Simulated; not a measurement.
Single-point calculation of Ni

The run: single-point calculation of Ni (P6₃/mmc, 2 atoms in the cell). Method and program: DFT PBEsol, scalar-relativistic, plane waves, PAW, spin-polarised.

The structure was built on a prototype by a generator; it need not be a known phase. It belongs to a series of runs on one base structure; here: the reference on a denser mesh. Figures and captions count atoms from 1; the log counts them from 0 in places.

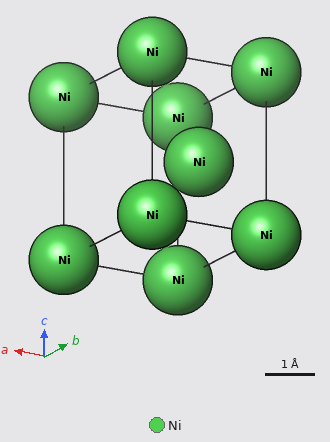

**Figure 1.** The structure (spheres-only view of the cell of the calculation, seen at an oblique angle).

**The input**
```yaml
crystal:
  lattice:
    - [2.4446813364, 0.0, 0.0]
    - [-1.2223406682, 2.1171561415, 0.0]
    - [0.0, 0.0, 4.0209766958]
  atoms:
    - { symbol: Ni, position: [0.0, 0.0, 0.0], spin: 0.72 }
    - { symbol: Ni, position: [0.3333333333, 0.6666666667, 0.5], spin: 0.72 }
basis:
  ecutwfc: 420
kpoints:
  mp_grid: { grid: [30, 30, 20] }
hamiltonian:
  xc: pbesol
scf:
  occupations: { method: gaussian, width: 0.1 }
output:
  forces: true
  stress: true
  eigenvalues: true
  populations: true
magnetization:
  spin_polarized: true
```

Hardware: 2 threads of AMD EPYC (Zen 3), 189 GiB of memory available, shared host.

Launched with:
```bash
dft run input.yaml --threads 2 --pin off --max-ram 5120MiB --backend cpu --events-out ev --progress --plain --runs-dir out
```

**Output**
```
Engine: dft, x86_64-unknown-linux-gnu
Pseudopotentials: kind: paw
Pseudopotential: Ni, paw, valence charge 18, recommended cutoff 420 eV (normal), Ni.paw
Functional definition: PBEsol
  exchange = pbesol_x
  correlation = pbesol_c
Crystal: 2 atoms, lattice volume = 20.812 Å³
Basis set: ecut = 420 eV, 391 PW (Γ), exchange–correlation on 36×36×54 points (8 copies of the dense FFT grid, shifted against one another)
Bands: 23, of which v1, the nominal top of the filled ones, is band 18 counted from 1 (17 counted from 0)
Symmetry: 24 space group operations
Space group: P63/mmc (ITA 194), of the structure as read, at distance tolerance 2.8e-5 Å
Magnetic group: BNS 194.263 (UNI 1493), of the structure as read, at distance tolerance 2.8e-5 Å
k-points: 1001 of 18000
Non-local potential: Ni, projectors of the file, l = 0: 3, l = 1: 2, l = 2: 3, l = 3: 1
PAW form: soft (Blöchl's): semilocal exchange-correlation on the pseudo side does not see the compensation charge
PAW frozen core: Ni, regenerated for the run's functional, and the local potential with it (the file was generated under x = pbe(κ = 0.804, μ = 0.2195149727645171), c = pbe(β = 0.06672455060314922))
PAW one-centre angular grid: Ni, 590 points (default); XC on 64 Gauss nodes
Initial density: superposition of atomic densities (chi_scale 0.1, normalization cell)
Starting moments: Σ|m| = 1.44 μB on 2 of 2 sites
Initial wavefunctions: pseudopotential atomic-orbital guess
Functional: x = pbesol(κ = 0.804, μ = 0.12345679012345678), c = pbesol(β = 0.046)
SCF iter   1: F=—  HF=-11608.593442 eV  |F-HF|=—  |Δ(HF+E_count)|=         —  Δρ=1.06e-1 (↑1.90e-2 ↓1.06e-1)  dr2=1.86e0  dr2_m=3.94e-1  M=1.744 μB ∫|m|=1.824 μB  β_m=0.30  ethr=3.10e-3  ⟨swp⟩=4.7  Hψ=166975  notcnv=0
Mixer restart at iter 1: flushing history
preconditioner: auto → none  [metal: Δε(μ)=0.000 eV  Ē_g=9.779 eV  σ=0.100 eV  W_gap=0.00  n_scr=8 (ndim 8)  ℏωp=36.4 eV  f_vac=0.000  D(μ)=3.53/eV (n_scr^D=54)  sad-step TF]
SCF iter   2: F=—  HF=-11608.077410 eV  |F-HF|=—  |Δ(HF+E_count)|=   5.16e-1  Δρ=2.56e-2 (↑2.56e-2 ↓1.98e-2)  dr2=2.60e-2  dr2_m=8.18e-2  M=1.576 μB ∫|m|=1.677 μB  β_m=0.32  ethr=3.10e-3  ⟨swp⟩=2.6  Hψ=86895  notcnv=0  defer=649
SCF iter   3: F=—  HF=-11608.764716 eV  |F-HF|=—  |Δ(HF+E_count)|=   6.87e-1  Δρ=1.90e-2 (↑1.90e-2 ↓5.42e-3)  dr2=3.47e-2  dr2_m=1.38e-2  M=1.490 μB ∫|m|=1.609 μB  β_m=0.51  ethr=7.21e-5  ⟨swp⟩=2.0  Hψ=83094  notcnv=0  defer=649
SCF iter   4: F=—  HF=-11609.626339 eV  |F-HF|=—  |Δ(HF+E_count)|=   8.62e-1  Δρ=2.00e-2 (↑1.09e-2 ↓2.00e-2)  dr2=1.09e-1  dr2_m=6.05e-3  M=1.363 μB ∫|m|=1.506 μB  β_m=0.52  ethr=7.21e-5  ⟨swp⟩=2.0  Hψ=87471  notcnv=0  defer=649
SCF iter   5: F=—  HF=-11609.824341 eV  |F-HF|=—  |Δ(HF+E_count)|=   1.98e-1  Δρ=1.48e-3 (↑1.15e-3 ↓1.48e-3)  dr2=2.15e-4  dr2_m=2.58e-4  M=1.329 μB ∫|m|=1.476 μB  β_m=0.67  ethr=7.21e-5  ⟨swp⟩=2.2  Hψ=88991  notcnv=0  defer=650
SCF iter   6: F=—  HF=-11609.894247 eV  |F-HF|=—  |Δ(HF+E_count)|=   6.99e-2  Δρ=5.36e-3 (↑1.19e-3 ↓5.36e-3)  dr2=4.35e-3  dr2_m=1.20e-3  M=1.275 μB ∫|m|=1.429 μB  β_m=0.67  ethr=5.98e-7  ⟨swp⟩=2.0  Hψ=92221  notcnv=0  defer=650
SCF iter   7: F=—  HF=-11609.902518 eV  |F-HF|=—  |Δ(HF+E_count)|=   8.27e-3  Δρ=6.45e-4 (↑6.45e-4 ↓2.02e-4)  dr2=2.42e-5  dr2_m=3.26e-5  M=1.257 μB ∫|m|=1.411 μB  β_m=0.63  ethr=5.98e-7  ⟨swp⟩=2.4  Hψ=86573  notcnv=0  defer=713
SCF iter   8: F=—  HF=-11609.902483 eV  |F-HF|=—  |Δ(HF+E_count)|=   3.50e-5  Δρ=2.96e-4 (↑7.83e-5 ↓2.96e-4)  dr2=1.61e-5  dr2_m=3.31e-6  M=1.258 μB ∫|m|=1.412 μB  β_m=0.82  ethr=6.73e-8  ⟨swp⟩=1.0  Hψ=47498  notcnv=0  defer=713
SCF iter   9: F=—  HF=-11609.902543 eV  |F-HF|=—  |Δ(HF+E_count)|=   5.99e-5  Δρ=2.27e-5 (↑2.27e-5 ↓1.93e-5)  dr2=2.15e-7  dr2_m=1.44e-9  M=1.256 μB ∫|m|=1.411 μB  β_m=0.81  ethr=4.47e-8  ⟨swp⟩=2.0  Hψ=67929  notcnv=0  defer=714
SCF iter  10: F=—  HF=-11609.902543 eV  |F-HF|=—  |Δ(HF+E_count)|=   1.13e-7  Δρ=1.82e-5 (↑4.34e-6 ↓1.82e-5)  dr2=5.85e-8  dr2_m=1.08e-8  M=1.256 μB ∫|m|=1.411 μB  β_m=0.83  ethr=5.96e-10  ⟨swp⟩=2.7  Hψ=81441  notcnv=0  defer=714
SCF iter  11: F=—  HF=-11609.902543 eV  |F-HF|=—  |Δ(HF+E_count)|=   2.90e-8  Δρ=1.81e-6 (↑2.01e-7 ↓1.81e-6)  dr2=3.82e-10  dr2_m=1.66e-10  M=1.256 μB ∫|m|=1.411 μB  β_m=0.88  ethr=1.62e-10  ⟨swp⟩=2.0  Hψ=64404  notcnv=0  defer=714
SCF iter  12: F=-11609.902543 eV  HF=-11609.902543 eV  |F-HF|=5.46e-12  |Δ(HF+E_count)|=  1.16e-10  Δρ=2.44e-7 (↑5.05e-8 ↓2.44e-7)  dr2=9.78e-12  dr2_m=1.82e-12  M=1.256 μB ∫|m|=1.411 μB  ethr=1.06e-12  ⟨swp⟩=2.9  Hψ=143773  notcnv=0
SCF 1 converged in 12 iterations: F = -11609.902543 eV  dr2 = 9.78e-12
  greatest PAW one-centre occupation: 1.001 electrons in one spin orbital (limit 2), on the Ni atom at site 1 (counted from 0), in its partial waves of l = 1
```

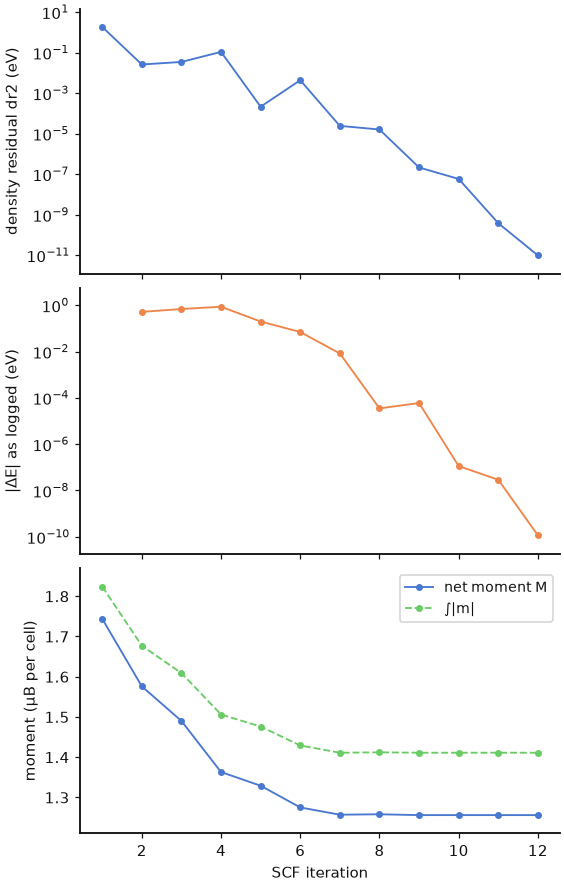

**Figure 2.** Convergence of the self-consistent field: density residual dr2, size of the energy change and magnetic moment against the SCF iteration. The residual falls unevenly and jumps up by a factor of two or more 2 times on the way down. The net moment goes from 1.7 to 1.3 μB per cell.

```
the search or the solves at the SCF's close seem to have found levels that the self-consistency loop had missed (the run counts 3). By its estimate they hold under 1e-12 electrons; where the run keeps them, the occupations were computed again with them
SCF converged after 12 iterations
Magnetization: 1.2561 μB (18.6281 up, 17.3719 down)
Absolute magnetization: 1.4121 μB (∫|ρ↑−ρ↓|, with the PAW one-centre terms)
Spin contamination: 0.0112 ħ² per cell (⟨S²⟩ above its minimum at these occupations)
Per-site moments (μB) at R_I (Å): [(0.6618370042746431, 1.0084310512697414), (0.6618370042746425, 1.0084310512697414)]
Free energy (F): -11609.902543 eV
Harris-Foulkes:  -11609.902543 eV  (|F-HF|=5.46e-12)
Internal energy: -11609.881149 eV  (E = F + TS)
E sigma→0 (E₀):  -11609.891846 eV
Entropy (-TS):   -0.021394 eV (-10.697 meV/atom)
Fermi energy:    19.064917 eV
--- Per-component energies (eV) ---
  E_band       = -537.898017
  E_kinetic    = 566.411600
  E_local      = -6724.498865  (includes V_loc(G=0)·N_el)
  E_nonlocal   = 1271.941022
  E_hartree    = 2806.048841
  E_xc         = -169.737451
  E_vxc        = -219.696493  (∫ρ·V_xc dr)
  E_paw        = -3188.451791  (= ΣΔE_a)
  E_vpaw       = -1044.153654  (= ΣTr[D̂ρ^β])
  E_aug_tail   = 0.001029  (compensation charges beyond the density's cutoff)
  E_ewald      = -6171.990109
  E_core_change = 0.394578  (= ΣΔE_core)
  E_smearing   = -0.021394  (= −TS)
  E_closure    = 0.000000  (closes the sum)
  Σ components = -11609.902543   (vs F -11609.902543, Δ=0.00e0)
--- Forces (eV/Å), atoms counted from 1 ---
  atom   1  Ni    -0.00000000     0.00000000     0.00000000
  atom   2  Ni    -0.00000000    -0.00000000    -0.00000000
  max |Σ_I F_I| component: 1.85e-17 eV/Å
--- Stress (GPa, compression-positive) ---
        0.214452       0.000000      -0.000000
       -0.000000       0.214452      -0.000000
       -0.000000      -0.000000      -0.119300
  P = ⅓ Tr σ = 0.1032 GPa (1.032 kbar)
--- Band table (eV; the first three rows and the last of 2002) ---
  k-point 0 ↑: bands = ["-84.3835", "-84.3431", "-45.0053", "-44.8048", "-44.8048", "-44.7690", "-44.7690", "-44.7499", "9.5469", "13.8710", "16.4625", "16.5779", "16.5779", "16.8657", "16.8657", "17.3218", "17.3218", "18.3317", "18.3317", "18.4344", "24.8482", "41.8334", "44.1738"]
  k-point 1 ↑: bands = ["-84.3833", "-84.3433", "-45.0037", "-44.8045", "-44.8045", "-44.7692", "-44.7692", "-44.7515", "9.5720", "13.8604", "16.4563", "16.5723", "16.5723", "16.8597", "16.8597", "17.3357", "17.3357", "18.3301", "18.3301", "18.3307", "25.0085", "41.8274", "44.1979"]
  k-point 2 ↑: bands = ["-84.3825", "-84.3441", "-44.9991", "-44.8039", "-44.8039", "-44.7699", "-44.7699", "-44.7562", "9.6473", "13.8261", "16.4379", "16.5573", "16.5573", "16.8421", "16.8421", "17.3752", "17.3752", "18.0528", "18.3249", "18.3249", "25.4583", "41.8015", "43.5783"]
  k-point 1000 ↓: bands = ["-83.5069", "-83.5069", "-44.1727", "-44.1727", "-44.1279", "-44.1279", "-44.0039", "-44.0039", "15.8612", "15.8612", "15.8633", "15.8633", "16.6251", "16.6251", "17.9318", "17.9318", "19.1155", "19.1155", "24.8714", "24.8714", "26.5209", "26.5209", "28.6232"]
--- Löwdin populations: 2 sites ---
  site symbol       q [e]    m [muB]
     0     Ni     17.7794     0.6562
     1     Ni     17.7794     0.6562
  spilling = 0.012253 (of n_electrons = 36.000000)
```

**File populations.tsv**
```
# site	symbol	l	j	q_up	q_dn
# orbitals = lowdin
# n_electrons = 36.000000
# spilling = 0.012253
0	Ni	0_3S	-	0.997817	0.997890
0	Ni	0_4S	-	0.474109	0.481957
0	Ni	1_3P	-	2.998998	2.998939
0	Ni	2_3D	-	4.746886	4.082851
1	Ni	0_3S	-	0.997817	0.997890
1	Ni	0_4S	-	0.474109	0.481957
1	Ni	1_3P	-	2.998998	2.998939
1	Ni	2_3D	-	4.746886	4.082851
```

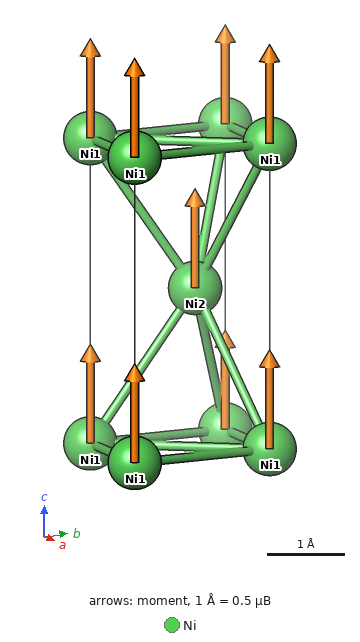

**Figure 3.** Magnetic moments of the sites as orange arrows (ball-and-stick view of the cell of the calculation, seen slightly off an axis; atoms are numbered from 1 in the order of the input); small moments hardly show. The run is collinear, so the axis drawn is arbitrary. Site moments: Ni1, Ni2 (0.66 μB). They are counted near the atoms and needn't add up to the moment of the cell.

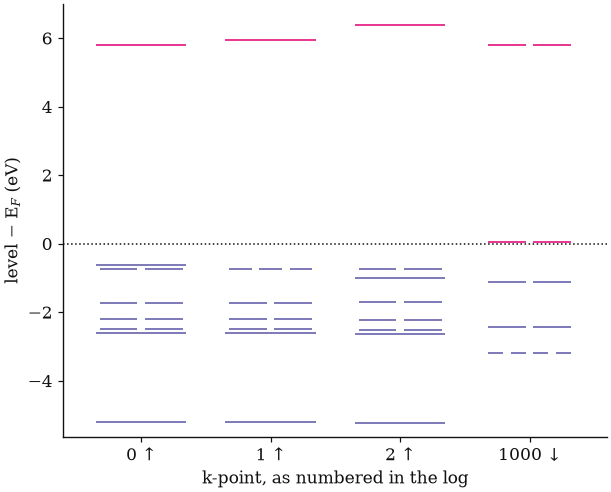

**Figure 4.** Kohn–Sham levels near the Fermi level (dotted) at the few k-points that the log prints; levels within 0.02 eV of each other stand side by side. The system is metallic on the full mesh.

**Results in brief**

```csv
quantity,value
outcome,converged
space group (tolerance 0.01 Å),P6₃/mmc (194)
electrons treated,36
free energy,−11609.9025 eV
Fermi energy,19.065 eV
gap on the k-point mesh,none (metallic)
net moment of the cell,1.26 μB
integrated absolute moment,1.41 μB
pressure,0.10 GPa
largest force (length of the vector),under 0.001 eV/Å
wall time,83 s (CPU time 2.6 min)
peak memory,0.98 GiB
```
